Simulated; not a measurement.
**Band-structure calculation, with input and output: Zn3BiO**

The run: band-structure calculation of Zn3BiO (5 atoms in the cell). Method and program: DFT PBE, scalar-relativistic, plane waves, PAW, no spin polarisation.

The structure was made by a generator, so it may or may not be a known phase. Figures and captions count atoms from 1; the log counts them from 0 in places.

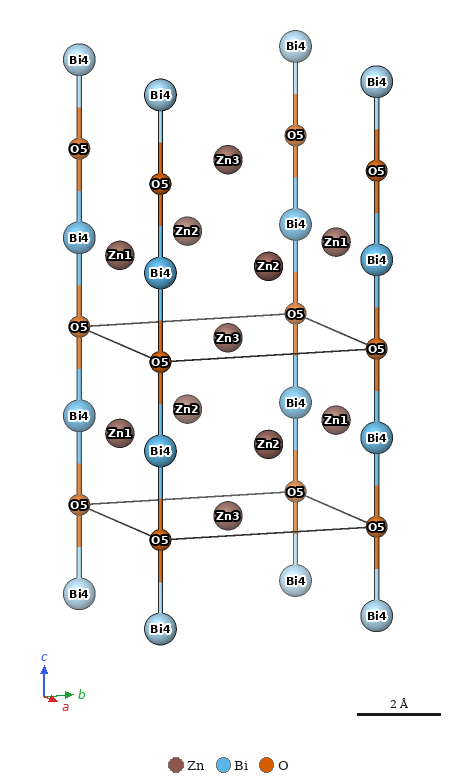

Figure 1. The structure as given in the input (ball-and-stick view of the cell of the calculation, repeated 1 × 1 × 2, seen slightly off an axis; neighbours outside the cell are drawn fainter; atoms are numbered from 1 in the order of the input).

Key numbers:

- outcome: converged
- space group (tolerance 0.01 Å): P4/mmm (123)
- electrons treated: 57
- free energy: −22917.1497 eV
- Fermi energy: 5.069 eV
- gap on the k-point mesh: none (metallic)
- pressure: 0.03 GPa
- largest force (length of the vector): under 0.001 eV/Å
- hardware: 1 thread of Intel Xeon @ 2.50GHz (Skylake/Cascade Lake), 189 GiB of memory available, shared host
- wall time: 4.2 min
- peak memory: 0.74 GiB

Spin–orbit coupling is left out, which matters for Bi. The cell holds an odd number of electrons but the run has no spin polarisation, so it comes out as a metal.

Input file:
```yaml
crystal:
  lattice:
    - [5.5917595034, 0.0, 0.0]
    - [0.0, 5.5917595034, 0.0]
    - [0.0, 0.0, 4.3693081476]
  atoms:
    - { symbol: Zn, position: [0.5, 0.0, 0.5] }
    - { symbol: Zn, position: [0.0, 0.5, 0.5] }
    - { symbol: Zn, position: [0.5, 0.5, 0.0] }
    - { symbol: Bi, position: [0.0, 0.0, 0.5] }
    - { symbol: O, position: [0.0, 0.0, 0.0] }
basis:
  ecutwfc: 420
kpoints:
  mp_grid: { grid: [8, 8, 8] }
  band_path:
    path:
      - [[0.0, 0.0, 0.0], [0.0, 0.5, 0.0], [0.5, 0.5, 0.0], [0.0, 0.0, 0.0], [0.0, 0.0, 0.5], [0.0, 0.5, 0.5], [0.5, 0.5, 0.5], [0.0, 0.0, 0.5]]
      - [[0.0, 0.5, 0.0], [0.0, 0.5, 0.5]]
      - [[0.5, 0.5, 0.0], [0.5, 0.5, 0.5]]
    npoints: 14
hamiltonian:
  xc: pbe
scf:
  occupations: { method: gaussian, width: 0.1 }
  n_extra_bands: 12
output:
  forces: true
  stress: true
  eigenvalues: true
  populations: true
  dos: { projected: true, de: 0.02, nscf_kmesh: { grid: [10, 10, 10] } }
  bader: true
  write_density: true
  write_potential: true
  elf: true
  volumetric_format: npy
```

Run as:
```bash
dft run input.yaml --threads 1 --pin off --max-ram 2560MiB --backend cpu --events-out ev --progress --plain --runs-dir out
```

Output:
```
scf.n_extra_bands = 12 over 29 filled bands (N_el = 57.0): the run solves 41 bands
Engine: dft, x86_64-unknown-linux-gnu
Pseudopotentials: kind: paw
Pseudopotential: Zn, paw, valence charge 12, recommended cutoff 420 eV (normal), Zn.paw
Pseudopotential: Bi, paw, valence charge 15, recommended cutoff 420 eV (normal), Bi.paw
Pseudopotential: O, paw, valence charge 6, recommended cutoff 420 eV (normal), O.paw
Functional definition: PBE
  parameter kappa = 0.804
  parameter beta = 0.06672455060314922
  exchange = pbe_x(kappa = kappa, mu = beta*pi^2/3)
  correlation = pbe_c(beta = beta)
Crystal: 5 atoms, lattice volume = 136.619 Å³
Basis set: ecut = 420 eV, 2675 PW (Γ), exchange–correlation on 80×80×60 points (8 copies of the dense FFT grid, shifted against one another)
Bands: 41, of which v1, the nominal top of the filled ones, is band 29 counted from 1 (28 counted from 0)
Symmetry: 16 space group operations
Space group: P4/mmm (ITA 123), of the structure as read, at distance tolerance 5.2e-5 Å
k-points: 75 of 512
Non-local potential: Zn, projectors of the file, l = 0: 2, l = 1: 2, l = 2: 3, l = 3: 1
Non-local potential: Bi, projectors of the file, l = 0: 2, l = 1: 2, l = 2: 2, l = 3: 2
Non-local potential: O, projectors of the file, l = 0: 2, l = 1: 2, l = 2: 1
PAW form: soft (Blöchl's): semilocal exchange-correlation on the pseudo side does not see the compensation charge
PAW one-centre angular grid: Zn, 590 points (default); XC on 64 Gauss nodes
PAW one-centre angular grid: Bi, 590 points (default); XC on 64 Gauss nodes
PAW one-centre angular grid: O, 110 points (default); XC on 64 Gauss nodes
Initial density: superposition of atomic densities (neutral atoms: chi_scale 0, normalization atom), corrected by the library's trained network
Initial wavefunctions: pseudopotential atomic-orbital guess
Functional: x = pbe(κ = 0.804, μ = 0.2195149727645171), c = pbe(β = 0.06672455060314922)
SCF iter   1: F=—  HF=-22917.154232 eV  |F-HF|=—  |Δ(HF+E_count)|=         —  Δρ=4.38e-3  dr2=3.32e-2  ethr=1.77e-3  ⟨swp⟩=8.7  Hψ=16151  notcnv=0  defer=90
preconditioner: auto → LDOS  [metal: Δε(μ)=0.009 eV  Ē_g=14.171 eV  σ=0.100 eV  W_gap=0.05  n_scr=30 (ndim 8)  ℏωp=24.0 eV  f_vac=0.031  D(μ)=2.86/eV (n_scr^D=18)  β→1.0]
SCF iter   2: F=—  HF=-22917.151609 eV  |F-HF|=—  |Δ(HF+E_count)|=   2.62e-3  Δρ=1.90e-3  dr2=5.96e-3  ethr=5.82e-5  ⟨swp⟩=2.5  Hψ=5304  notcnv=0  defer=118
SCF iter   3: F=—  HF=-22917.154519 eV  |F-HF|=—  |Δ(HF+E_count)|=   2.91e-3  Δρ=3.26e-3  dr2=8.61e-3  ethr=1.05e-5  ⟨swp⟩=2.0  Hψ=4402  notcnv=0  defer=118
SCF iter   4: F=—  HF=-22917.149827 eV  |F-HF|=—  |Δ(HF+E_count)|=   4.69e-3  Δρ=3.21e-4  dr2=1.56e-4  ethr=1.05e-5  ⟨swp⟩=2.0  Hψ=5102  notcnv=0  defer=121
SCF iter   5: F=—  HF=-22917.149841 eV  |F-HF|=—  |Δ(HF+E_count)|=   1.43e-5  Δρ=6.99e-5  dr2=8.64e-6  ethr=2.74e-7  ⟨swp⟩=2.0  Hψ=3826  notcnv=0  defer=121
SCF iter   6: F=—  HF=-22917.149728 eV  |F-HF|=—  |Δ(HF+E_count)|=   1.13e-4  Δρ=4.43e-5  dr2=1.59e-6  ethr=1.52e-8  ⟨swp⟩=2.0  Hψ=4777  notcnv=0  defer=121
SCF iter   7: F=—  HF=-22917.149728 eV  |F-HF|=—  |Δ(HF+E_count)|=   4.75e-7  Δρ=2.12e-5  dr2=5.26e-7  ethr=2.80e-9  ⟨swp⟩=2.0  Hψ=4195  notcnv=0  defer=121
SCF iter   8: F=-22917.149728 eV  HF=-22917.149728 eV  |F-HF|=8.34e-8  |Δ(HF+E_count)|=   9.46e-8  Δρ=7.37e-6  dr2=8.70e-8  ethr=1.75e-10  ⟨swp⟩=14.3  Hψ=25578  notcnv=0
SCF 1 converged in 8 iterations: F = -22917.149728 eV  dr2 = 8.70e-8
  greatest PAW one-centre occupation: 0.991 electrons in one spin orbital (limit 2), on the Bi atom at site 3 (counted from 0), in its partial waves of l = 2
NSCF: frozen V_eff on 129 k-points
NSCF: frozen V_eff on 126 k-points
SCF converged after 8 iterations
Free energy (F): -22917.149728 eV
Harris-Foulkes:  -22917.149728 eV  (|F-HF|=8.34e-8)
Internal energy: -22917.135430 eV  (E = F + TS)
E sigma→0 (E₀):  -22917.142579 eV
Entropy (-TS):   -0.014298 eV (-2.860 meV/atom)
Fermi energy:    5.068569 eV
--- Per-component energies (eV) ---
  E_band       = -233.069559
  E_kinetic    = 862.261641
  E_local      = -8153.195495  (includes V_loc(G=0)·N_el)
  E_nonlocal   = 2448.878104
  E_hartree    = 3250.393115
  E_xc         = -630.162966
  E_vxc        = -384.751898  (∫ρ·V_xc dr)
  E_paw        = -16301.535829  (= ΣΔE_a)
  E_vpaw       = -1507.057773  (= ΣTr[D̂ρ^β])
  E_aug_tail   = 0.000753  (compensation charges beyond the density's cutoff)
  E_ewald      = -4393.774754
  E_smearing   = -0.014298  (= −TS)
  E_closure    = 0.000000  (closes the sum)
  Σ components = -22917.149728   (vs F -22917.149728, Δ=0.00e0)
--- Forces (eV/Å), atoms counted from 1 ---
  atom   1  Zn    -0.00000000    -0.00000000     0.00000000
  atom   2  Zn     0.00000000     0.00000000     0.00000000
  atom   3  Zn     0.00000000     0.00000000     0.00000000
  atom   4  Bi     0.00000000     0.00000000     0.00000000
  atom   5  O     -0.00000000    -0.00000000     0.00000000
  max |Σ_I F_I| component: 6.39e-29 eV/Å
--- Stress (GPa, compression-positive) ---
        0.041472       0.000000       0.000000
        0.000000       0.041472       0.000000
        0.000000       0.000000       0.011808
  P = ⅓ Tr σ = 0.0316 GPa (0.316 kbar)
--- Band table (eV; the first three rows and the last of 75) ---
  k-point 0: bands = ["-17.8082", "-17.6860", "-17.6359", "-17.5339", "-17.5339", "-11.8932", "-4.6372", "-1.9911", "-1.9577", "-1.9541", "-1.9370", "-1.9370", "-1.9031", "-1.9031", "-1.8855", "-1.8626", "-1.7329", "-1.5504", "-1.5345", "-1.5264", "-1.5082", "-1.5082", "-0.1740", "1.1764", "1.5012", "1.5012", "3.0257", "4.8298", "4.8298", "5.9098", "7.2413", "7.2413", "7.6322", "10.5764", "11.0354", "11.2063", "11.8471", "12.7573", "12.7573", "13.8048", "13.8048"]
  k-point 1: bands = ["-17.7815", "-17.6860", "-17.6359", "-17.5352", "-17.5352", "-11.8997", "-5.0180", "-1.9898", "-1.9547", "-1.9495", "-1.9379", "-1.9379", "-1.9037", "-1.9037", "-1.8826", "-1.8625", "-1.7615", "-1.5503", "-1.5325", "-1.5271", "-1.5157", "-1.5157", "0.2329", "1.5414", "1.6148", "1.6148", "3.0940", "4.7153", "4.7153", "5.4751", "7.2975", "7.2975", "7.5881", "9.9012", "11.2045", "11.3015", "11.8936", "11.8936", "11.9269", "14.6227", "14.6227"]
  k-point 2: bands = ["-17.7155", "-17.6858", "-17.6358", "-17.5383", "-17.5383", "-11.9168", "-5.7368", "-1.9866", "-1.9482", "-1.9405", "-1.9405", "-1.9384", "-1.9045", "-1.9045", "-1.8748", "-1.8624", "-1.7772", "-1.5502", "-1.5336", "-1.5336", "-1.5289", "-1.5265", "0.8395", "1.9437", "1.9437", "2.6871", "3.2788", "4.3520", "4.3520", "4.5199", "7.5309", "7.5309", "7.7211", "8.7883", "10.1561", "10.7611", "10.7611", "11.5785", "13.2808", "14.0167", "14.9977"]
  k-point 74: bands = ["-17.6776", "-17.6352", "-17.6156", "-17.5425", "-17.5425", "-11.9430", "-6.2180", "-2.1724", "-2.1724", "-1.9670", "-1.9564", "-1.9564", "-1.9554", "-1.9163", "-1.9153", "-1.8691", "-1.8691", "-1.5611", "-1.5611", "-1.5267", "-1.5145", "-1.5134", "1.1449", "1.1449", "2.8907", "2.8907", "3.0566", "4.3451", "4.5563", "6.3565", "6.3565", "7.9895", "9.3053", "9.3053", "10.2233", "10.9493", "11.4664", "12.5054", "12.8770", "12.8770", "14.2044"]
--- Löwdin populations: 5 sites ---
  site symbol       q [e]
     0     Zn     11.3910
     1     Zn     11.3910
     2     Zn     11.8631
     3     Bi     14.9453
     4      O      6.8942
  spilling = 0.009041 (of n_electrons = 57.000000)
--- Bader charges: 5 sites ---
  site symbol  charge [e]  shift [e]
     0     Zn      0.1271     0.0007
     1     Zn      0.1271     0.0007
     2     Zn      0.0541     0.0000
     3     Bi      0.8193     0.0016
     4      O     -1.1275     0.0001
  estimated error of the sums over rays = 4.7e-4 e
```

File bader_charges.tsv:
```
# site	symbol	x_ang	y_ang	z_ang	partial_charge_e	electrons	volume_ang3	relative_density_drop	shared_charge_e	partial_wave_shift_e
# quadrature_error_electrons = 4.7e-4
0	Zn	2.7959	0.0000	2.1847	0.12705	29.87295	28.00	-	0.12705	0.00073
1	Zn	0.0000	2.7959	2.1847	0.12705	29.87295	28.00	-	0.12705	0.00073
2	Zn	2.7959	2.7959	0.0000	0.05409	29.94591	34.85	-	0.05409	0.00000
3	Bi	0.0000	0.0000	2.1847	0.81933	82.18067	26.05	-	0.81933	0.00157
4	O	0.0000	0.0000	0.0000	-1.12753	9.12753	19.71	-	-1.12753	0.00011
```

File populations.tsv:
```
# site	symbol	l	j	q
# orbitals = lowdin
# n_electrons = 57.000000
# spilling = 0.009041
0	Zn	0_4S	-	1.408219
0	Zn	2_3D	-	9.982807
1	Zn	0_4S	-	1.408219
1	Zn	2_3D	-	9.982807
2	Zn	0_4S	-	1.865215
2	Zn	2_3D	-	9.997843
3	Bi	0_6S	-	1.864826
3	Bi	1_6P	-	3.084246
3	Bi	2_5D	-	9.996261
4	O	0_2S	-	1.853877
4	O	1_2P	-	5.040368
```

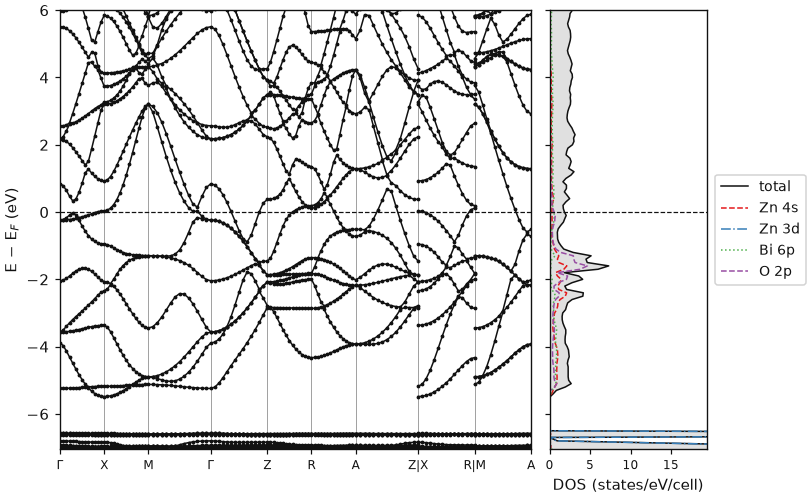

Figure 2. Band structure along Γ–X–M–Γ–Z–R–A–Z|X–R|M–A and density of states (projected on Löwdin-orthogonalised atomic shells), with energies from the Fermi level. Bands cross the Fermi level: a metal at this level of theory.

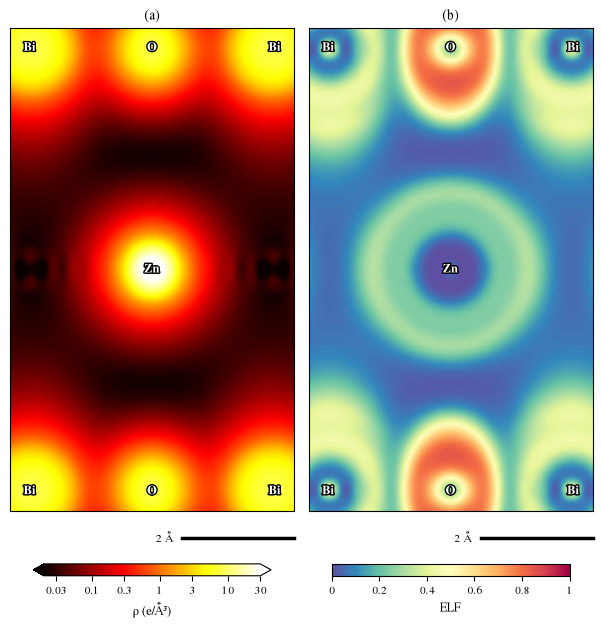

Figure 3. (a) valence charge density (pseudo); (b) ELF on the (11̄0) plane of the conventional cell. Bi–O (2.18 Å): the density is about 0.6 e/Å³ at the midpoint; the ELF peaks at about 0.80 in the valence shell of O, 0.6 Å from its nucleus, and drops to about 0.20 between the two atoms (no shared pair; the contact is polar). Away from the nuclei the density in this plane falls to 0.004 e/Å³ at its lowest. The fields are those of the smooth PAW valence density.

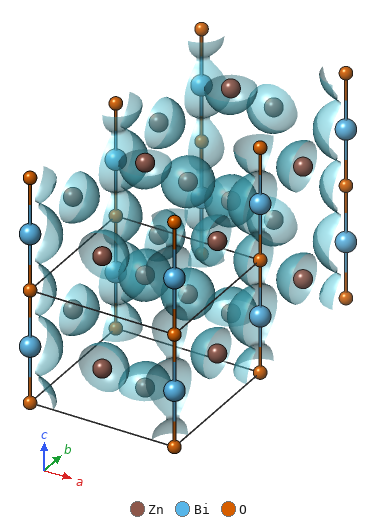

Figure 4. Isosurface of the valence charge density (pseudo) at 0.5 e/Å³ (cyan), seen at an oblique angle. Sticks mark near contacts. The outline is the cell set on symmetry axes. At this value the density is joined into chains; it holds about 80 % of the electrons treated as valence (semicore included). It is pinched off along the Zn–Bi (2.80 Å) contacts. On the grid the lowest density along these lines, outside the cores, is 0.59 e/Å³ (Bi–O, 2.18 Å) and 0.28 e/Å³ (Zn–Bi, 2.80 Å).

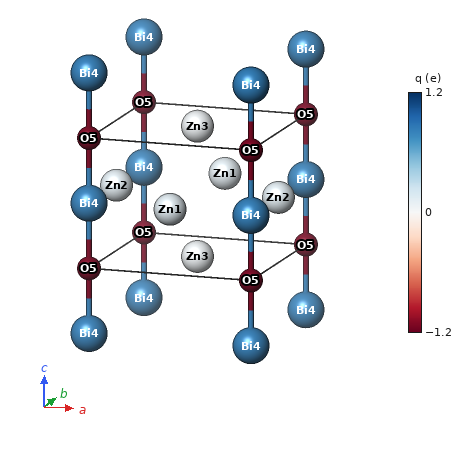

Figure 5. Bader charges, as the colour of each atom (ball-and-stick view of the cell of the calculation, seen slightly off an axis; bonded neighbours outside the cell are drawn too; atoms are numbered from 1 in the order of the input). By element: Zn +0.05 to +0.13, Bi +0.82 and O −1.13 e.
